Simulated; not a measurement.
# Single-point calculation, with input and output: AlIn₂N₃

System: AlIn₂N₃ (6 atoms in the cell).
Method: DFT, r2SCAN, plane waves, PAW.

The structure was built on a prototype by a generator; it need not be a known phase. The run did not end well. The geometry comes from this level: r2SCAN. Figures and captions count atoms from 1; the log counts them from 0 in places.

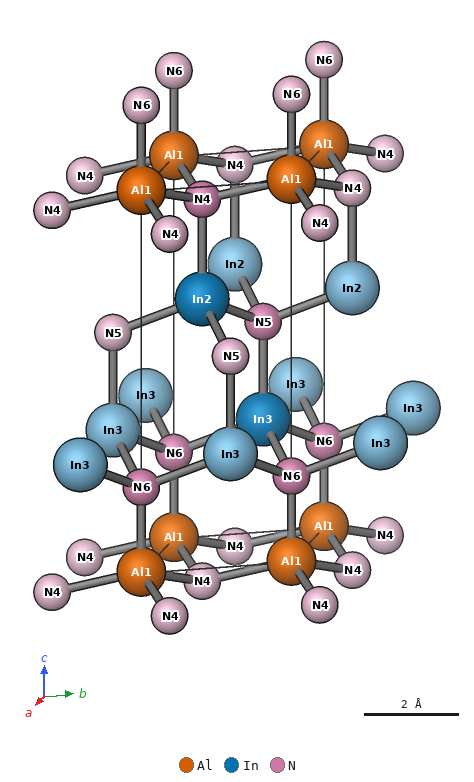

Figure 1. The structure as given in the input (ball-and-stick view of the cell of the calculation, seen slightly off an axis; neighbours outside the cell are drawn fainter; atoms are numbered from 1 in the order of the input). An atom can appear more than once, as a periodic image.

Input
```yaml
crystal:
  lattice:
    - [3.3788481174, 0.0, 0.0]
    - [-1.6894240587, 2.9261683052, 0.0]
    - [0.0, 0.0, 8.3837571545]
  atoms:
    - { symbol: Al, position: [0.0, 0.0, 0.0036336455] }
    - { symbol: In, position: [0.6666666667, 0.3333333333, 0.678610649] }
    - { symbol: In, position: [0.3333333333, 0.6666666667, 0.3238371062] }
    - { symbol: "N", position: [0.6666666667, 0.3333333333, 0.9394212928] }
    - { symbol: "N", position: [0.3333333333, 0.6666666667, 0.5792075495] }
    - { symbol: "N", position: [0.0, 0.0, 0.2252897571] }
kpoints:
  mp_grid: { grid: [9, 9, 4] }
hamiltonian:
  xc: r2scan
scf:
  occupations: { method: fixed }
dielectric: {}
```

Machine: 4 threads of Arm Neoverse V1, 24 GiB of memory available, shared host.

Launched with:
```bash
dft run input.yaml --threads 4 --pin off --max-ram 6451MiB --backend cpu --events-out ev --progress --plain --runs-dir out
```

The program's output
```
Engine: dft, aarch64-unknown-linux-gnu
Pseudopotentials: kind: paw
Pseudopotential: Al, paw, valence charge 3, recommended cutoff 500 eV (meta_gga), Al.paw
Pseudopotential: In, paw, valence charge 13, recommended cutoff 500 eV (meta_gga), In.paw
Pseudopotential: N, paw, valence charge 5, recommended cutoff 500 eV (meta_gga), N.paw
Functional definition: r2SCAN
  parameter k0 = 0.174
  parameter k1 = 0.065
  parameter a1 = 4.9479
  exchange = r2scan_x(k0 = k0, k1 = k1, a1 = a1)
  correlation = r2scan_c
Crystal: 6 atoms, lattice volume = 82.891 Å³
Basis set: ecut = 500 eV, 2107 PW (Γ), exchange–correlation on 100×100×256 points (64 copies of the dense FFT grid, shifted against one another)
Bands: 28, of which v1, the nominal top of the filled ones, is band 22 counted from 1 (21 counted from 0)
Symmetry: 6 space group operations
k-points: 95 of 324 (irreducible under 2 space group operations, time reversal used)
Non-local potential: Al, projectors of the file, l = 0: 2, l = 1: 2, l = 2: 1
Non-local potential: In, projectors of the file, l = 0: 2, l = 1: 2, l = 2: 2, l = 3: 2
Non-local potential: N, projectors of the file, l = 0: 2, l = 1: 2, l = 2: 1
PAW form: soft (Blöchl's): semilocal exchange-correlation on the pseudo side does not see the compensation charge
PAW frozen core: Al, regenerated for the run's functional (the file was generated under x = pbe(κ = 0.804, μ = 0.2195149727645171), c = pbe(β = 0.06672455060314922))
PAW frozen core: In, regenerated for the run's functional (the file was generated under x = pbe(κ = 0.804, μ = 0.2195149727645171), c = pbe(β = 0.06672455060314922))
PAW frozen core: N, regenerated for the run's functional (the file was generated under x = pbe(κ = 0.804, μ = 0.2195149727645171), c = pbe(β = 0.06672455060314922))
PAW one-centre angular grid: Al, 302 points (default); XC on 160 Gauss nodes
PAW one-centre angular grid: In, 590 points (default); XC on 289 of its mesh's 2783 points in the sphere
PAW one-centre angular grid: N, 302 points (default); XC on 160 Gauss nodes
Initial density: superposition of atomic densities (neutral atoms: chi_scale 0, normalization atom), corrected by the library's trained network
Initial wavefunctions: pseudopotential atomic-orbital guess
Functional: x = r2scan, c = r2scan; τ floored in thin density (d = 2e-4 eV/Å³)
SCF iter   1: F=—  HF=-12921.287497 eV  |F-HF|=—  |Δ(HF+E_count)|=         —  Δρ=8.54e-3  dr2=4.31e-2  dr2_τ=2.73e-1  ethr=1.77e-3  ⟨swp⟩=4.7  Hψ=10091  notcnv=0  defer=376
preconditioner: auto → Resta (q_TF=auto, 2.455 Å⁻¹)  ε∞=4.0  [insulator: Δε(μ)=0.707 eV  Ē_g=15.555 eV  n_scr=24 (ndim 8)  ℏωp=27.1 eV  f_vac=0.000  ε∞_Penn≈4.0]
SCF iter   2: F=—  HF=-12921.396896 eV  |F-HF|=—  |Δ(HF+E_count)|=   1.09e-1  Δρ=4.87e-3  dr2=1.49e-2  dr2_τ=4.29e-4  ethr=9.80e-5  ⟨swp⟩=3.0  Hψ=5886  notcnv=0  defer=380
SCF iter   3: F=—  HF=-12921.395526 eV  |F-HF|=—  |Δ(HF+E_count)|=   1.37e-3  Δρ=2.03e-3  dr2=2.79e-3  dr2_τ=5.61e-4  ethr=3.39e-5  ⟨swp⟩=2.7  Hψ=4402  notcnv=0  defer=380
SCF iter   4: F=—  HF=-12921.394907 eV  |F-HF|=—  |Δ(HF+E_count)|=   6.19e-4  Δρ=3.44e-4  dr2=8.12e-5  dr2_τ=2.19e-5  ethr=6.34e-6  ⟨swp⟩=2.0  Hψ=4335  notcnv=0  defer=380
SCF iter   5: F=—  HF=-12921.394930 eV  |F-HF|=—  |Δ(HF+E_count)|=   2.37e-5  Δρ=1.23e-4  dr2=1.62e-5  dr2_τ=7.97e-7  ethr=1.85e-7  ⟨swp⟩=2.0  Hψ=3353  notcnv=0  defer=249
SCF iter   6: F=—  HF=-12921.394932 eV  |F-HF|=—  |Δ(HF+E_count)|=   2.12e-6  Δρ=7.29e-5  dr2=4.39e-6  dr2_τ=7.28e-7  ethr=3.69e-8  ⟨swp⟩=2.0  Hψ=4547  notcnv=0  defer=120
SCF iter   7: F=—  HF=-12921.394930 eV  |F-HF|=—  |Δ(HF+E_count)|=   2.17e-6  Δρ=1.13e-5  dr2=1.05e-7  dr2_τ=5.51e-9  ethr=9.98e-9  ⟨swp⟩=2.0  Hψ=3420  notcnv=0  defer=119
SCF iter   8: F=—  HF=-12921.394930 eV  |F-HF|=—  |Δ(HF+E_count)|=   5.29e-8  Δρ=7.17e-6  dr2=5.20e-8  dr2_τ=6.17e-9  ethr=2.38e-10  ⟨swp⟩=2.0  Hψ=3486  notcnv=0  defer=119
SCF iter   9: F=—  HF=-12921.394930 eV  |F-HF|=—  |Δ(HF+E_count)|=   6.23e-9  Δρ=1.81e-6  dr2=2.89e-9  dr2_τ=2.65e-10  ethr=1.18e-10  ⟨swp⟩=2.0  Hψ=3313  notcnv=0  defer=119
SCF iter  10: F=—  HF=-12921.394930 eV  |F-HF|=—  |Δ(HF+E_count)|=  4.09e-10  Δρ=5.26e-7  dr2=2.02e-10  dr2_τ=2.67e-11  ethr=6.57e-12  ⟨swp⟩=2.0  Hψ=4523  notcnv=0  defer=119
SCF iter  11: F=-12921.394930 eV  HF=-12921.394930 eV  |F-HF|=0.00e0  |Δ(HF+E_count)|=  1.09e-11  Δρ=1.21e-7  dr2=1.14e-11  dr2_τ=6.90e-13  ethr=1.00e-12  ⟨swp⟩=8.6  Hψ=9438  notcnv=0
SCF 1 converged in 11 iterations: F = -12921.394930 eV  dr2 = 1.14e-11
  greatest PAW one-centre occupation: 0.984 electrons in one spin orbital (limit 2), on the In atom at site 2 (counted from 0), in its partial waves of l = 2
NSCF: frozen V_eff on 4 k-points
DFPT response loops at Γ: preconditioner auto → Resta (q_TF=auto, 2.455 Å⁻¹)  ε∞=9.4 (no band partly filled); β = 1.00, the filter's whole step (`scf.mixing.beta` (0.50) is not read by the response loops at its default; to damp them type it under 1.00, their step now; it binds the ground state too); Broyden in place of MSR1
── the response to a field inside a basis, on 14×14×6 k-points: an SCF that follows is theirs, and a resumed run solves both again ──
Bands: 23, of which v1, the nominal top of the filled ones, is band 22 counted from 1 (21 counted from 0)
k-points: 315
Initial density: handed on by an earlier stage of this run
Initial wavefunctions: pseudopotential atomic-orbital guess (no wavefunctions were taken with the density)
Eigensolver: Dense (315 Hₖ)
SCF iter   1: F=—  HF=-12921.350085 eV  |F-HF|=—  |Δ(HF+E_count)|=         —  Δρ=1.90e-4  dr2=9.53e-6  dr2_τ=8.96e-6  ethr=1.00e-1
preconditioner: auto → Resta (q_TF=auto, 2.455 Å⁻¹)  ε∞=5.4  [insulator: Δε(μ)=0.748 eV  Ē_g=12.855 eV  n_scr=24 (ndim 8)  ℏωp=27.1 eV  f_vac=0.000  ε∞_Penn≈5.4]
SCF iter   2: F=—  HF=-12921.350100 eV  |F-HF|=—  |Δ(HF+E_count)|=   1.50e-5  Δρ=1.01e-4  dr2=2.30e-6  dr2_τ=7.13e-7  ethr=2.17e-8
SCF iter   3: F=—  HF=-12921.350104 eV  |F-HF|=—  |Δ(HF+E_count)|=   3.88e-6  Δρ=2.94e-5  dr2=5.46e-7  dr2_τ=1.09e-7  ethr=5.24e-9
SCF iter   4: F=-12921.350104 eV  HF=-12921.350104 eV  |F-HF|=1.17e-9  |Δ(HF+E_count)|=   3.45e-8  Δρ=6.31e-6  dr2=3.51e-8  dr2_τ=2.62e-9  ethr=1.24e-9
SCF 1 converged in 4 iterations: F = -12921.350104 eV  dr2 = 3.51e-8
DFPT response loops at Γ: preconditioner auto → Resta (q_TF=auto, 2.455 Å⁻¹)  ε∞=9.0 (no band partly filled); β = 1.00, the filter's whole step (`scf.mixing.beta` (0.50) is not read by the response loops at its default; to damp them type it under 1.00, their step now; it binds the ground state too); Broyden in place of MSR1
Step cancelled. What follows is not a result of the run: it is the report of the run's own solve, on kpoints, which converged after 11 SCF iterations.
Free energy (F): -12921.394930 eV
Harris-Foulkes:  -12921.394930 eV  (|F-HF|=0.00e0)
Internal energy: -12921.394930 eV  (E = F + TS)
E sigma→0 (E₀):  -12921.394930 eV
Fermi energy:    8.965422 eV
--- Per-component energies (eV) ---
  E_band       = -15.386430
  E_kinetic    = 906.686004
  E_local      = -3166.914911  (includes V_loc(G=0)·N_el)
  E_nonlocal   = 884.345880
  E_hartree    = 1262.586964
  E_xc         = -617.139990
  E_vxc        = -497.561773  (∫ρ·V_xc dr)
  E_paw        = -9235.049421  (= ΣΔE_a)
  E_vpaw       = -697.598307  (= ΣTr[D̂ρ^β])
  E_aug_tail   = 0.000068  (compensation charges beyond the density's cutoff)
  E_vtau       = 30.482695  (kinetic-family band-sum trace: ∫τ·v_τ [+ j·A + Jᵃ·Aᵃ] dr)
  E_ewald      = -2957.691814
  E_core_change = 1.782290  (= ΣΔE_core)
  E_smearing   = -0.000000  (= −TS)
  E_closure    = -0.000000  (closes the sum)
  Σ components = -12921.394930   (vs F -12921.394930, Δ=0.00e0)
--- Band table (eV; the first three rows and the last of 95) ---
  k-point 0: bands = ["-6.8273", "-6.7282", "-6.0897", "-4.9678", "-4.9678", "-4.8525", "-4.8525", "-4.5556", "-4.5556", "-4.4438", "-4.4438", "-4.4155", "-3.8791", "3.5486", "4.2408", "7.4329", "7.4329", "8.4723", "8.4723", "8.5022", "8.9654", "8.9654", "9.6448", "12.9381", "13.1822", "16.3064", "17.3239", "18.8738"]
  k-point 1: bands = ["-6.8106", "-6.7315", "-6.0856", "-4.9679", "-4.9679", "-4.8525", "-4.8525", "-4.6177", "-4.5555", "-4.5555", "-4.4439", "-4.4439", "-3.6510", "2.9537", "5.0898", "7.4260", "7.4260", "7.7667", "8.5109", "8.5109", "8.9315", "8.9315", "10.3283", "12.3416", "13.5099", "16.3408", "17.4214", "18.8566"]
  k-point 2: bands = ["-6.7914", "-6.7369", "-6.0810", "-4.9679", "-4.9679", "-4.8525", "-4.8525", "-4.7550", "-4.5553", "-4.5553", "-4.4440", "-4.4440", "-3.4869", "2.6279", "5.9250", "6.9662", "7.4193", "7.4193", "8.5565", "8.5565", "8.8904", "8.8904", "11.0757", "11.6813", "13.6458", "16.3725", "17.5454", "18.8397"]
  k-point 94: bands = ["-6.7982", "-6.6454", "-5.7536", "-4.8247", "-4.7621", "-4.6986", "-4.6178", "-4.6021", "-4.5421", "-4.4265", "-4.0661", "-3.2795", "-2.6405", "3.9535", "4.0285", "4.2337", "5.4245", "5.9392", "6.8121", "7.0240", "7.2647", "7.5823", "13.0346", "13.9903", "15.0229", "16.1199", "16.5544", "17.2308"]
End of that report.
Error: SIGTERM received: cancelled by the caller after 1367 completed visits to k-points in the stopped stage of the field's basis
```

Outcome

- outcome: stopped at the time limit
- space group (tolerance 0.01 Å): P3m1 (156)
- wall time: 4.4 min (CPU time 17 min)
- peak memory: 3 GiB

The run was cut off by its time limit, so the output is incomplete.
